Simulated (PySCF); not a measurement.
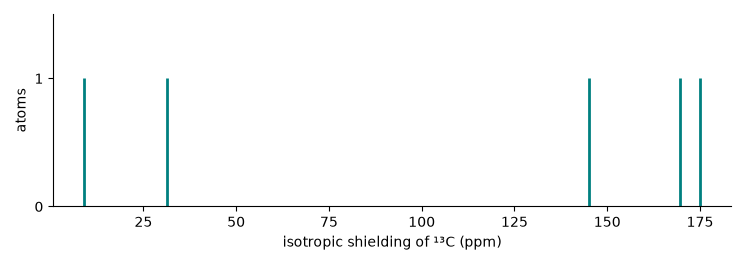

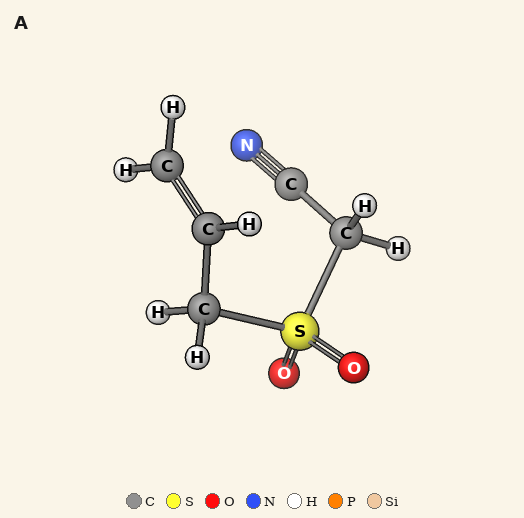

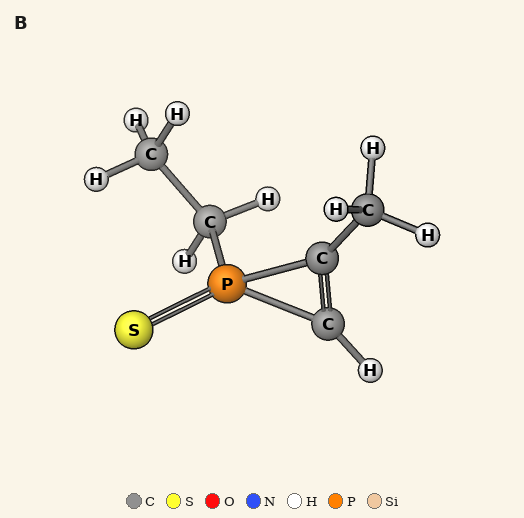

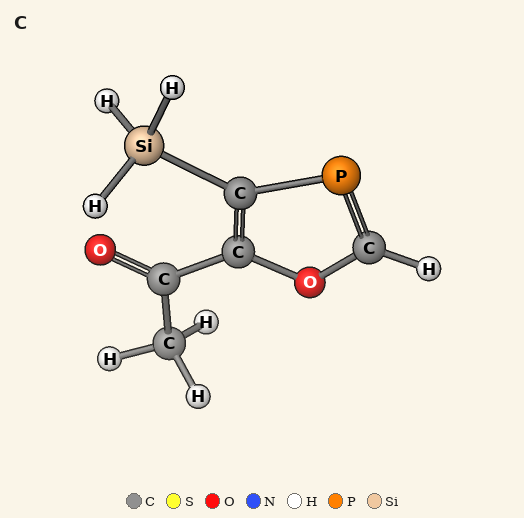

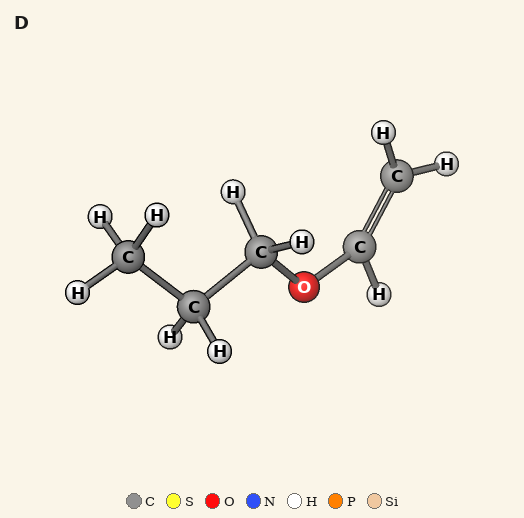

The sticks are computed shieldings of one of the molecules, for one fixed geometry (GFN2-xTB) with near-equal lines merged to their mean. Low shielding means a high chemical shift. Method: GIAO PBE0/pcSseg-1 NMR shielding, non-relativistic, gas phase (PySCF 2.14.0).

> Match the spectrum to a structure.

B, `CC[P@@]1(=S)C=C1C`. Its 5 C atoms give lines at 9.0, 31.3, 145.2, 169.5, 175.0 ppm.

The geometry is semi-empirical. Around P, Si such bond lengths and angles can be off by a tenth of an ångström or more and by several degrees, and values that hang on the shape move with them.

Time and hardware: 4 timed runs behind this (PBE0/pcSseg-1 NMR shielding; inputs of 16 atoms) took 14 to 39 s of wall time each, on one thread of Arm Neoverse V1 or Arm Neoverse V2. The hosts were shared, so the times are rough.
